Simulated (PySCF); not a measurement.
GW calculation, with input and output: CH3AlBr

- system: CH3AlBr, multiplicity 2
- method: G0W0 (PBE)/def2-SVP, UKS (PySCF 2.14.0)

The geometry comes from this level: PBE0-D4/def2-TZVP.

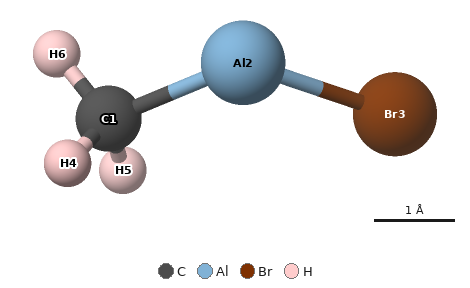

The structure as given in the input (ball-and-stick view, seen at a tilt; atoms are numbered from 1 in the order of the input). Sticks mark near contacts. Bond lengths as drawn: Al–Br 2.29 Å, Al–C 1.96 Å and C–H 1.09 Å.

Input file (job.py)
```python
# [CH3][Al][Br]
from pyscf import gto, dft
from pyscf.gw.ugw_ac import UGWAC

mol = gto.Mole()
mol.atom = 'input.xyz'
mol.verbose = 3
mol.max_memory = 1860
mol.basis = 'def2-svp'
mol.charge = 0
mol.spin = 1
mol.build()

calc0 = dft.UKS(mol, xc='pbe')
calc0.conv_tol = 1e-10
calc0.grids.level = 8
calc0.kernel()
if not calc0.converged:
    calc0 = calc0.newton().run(calc0.mo_coeff, calc0.mo_occ)

e_tot = calc0.e_tot
print('Final energy', e_tot)

nocc = mol.nelec[0]
orbs = list(range(max(0, nocc - 2), min(mol.nao, nocc + 2)))
mygw = UGWAC(calc0)
mygw.orbs = orbs
mygw.kernel()
for s in range(2):
    print('spin', s)
    for p in orbs:
        print('%4d %12.4f %12.4f' % (p + 1, calc0.mo_energy[s][p] * 27.211386, mygw.mo_energy[s][p] * 27.211386))
```

File input.xyz
```
6
CH3AlBr
C     -0.392100     0.512200    -0.308600
Al     1.119900    -0.742300    -0.306600
Br     1.361500    -2.105700     1.514100
H     -0.031400     1.541900    -0.384000
H     -0.975800     0.403700     0.608700
H     -1.039900     0.326200    -1.169800
```

Machine: 1 thread of Intel Xeon @ 2.50GHz (Skylake/Cascade Lake), 16 GiB of memory available, shared host.

Launch command:
```bash
OMP_NUM_THREADS=1 python job.py
```

What the program printed
```
WARN: HOMO -0.162783049076844 >= LUMO -0.162783049076844

converged SCF energy = -2855.52586472326  <S^2> = 0.75168711  2S+1 = 2.0016864
Final energy -2855.5258647232617

WARN: GW QP energies may not be sorted from min to max

spin 0
  28      -7.0520      -9.6291
  29      -4.6531      -7.0534
  30      -2.2993       0.4151
  31       0.0815       3.0016
spin 1
  28      -6.9256      -9.4688
  29      -3.2362      -0.7621
  30      -1.6633       1.1031
  31       0.4494       3.3187
```

Results in brief

```tsv
quantity	value
outcome	converged
total energy	−2855.525865 hartree
basis functions	79
⟨S²⟩	0.752
dipole moment	1.89 D
wall time	52 s
peak memory	0.49 GiB
```
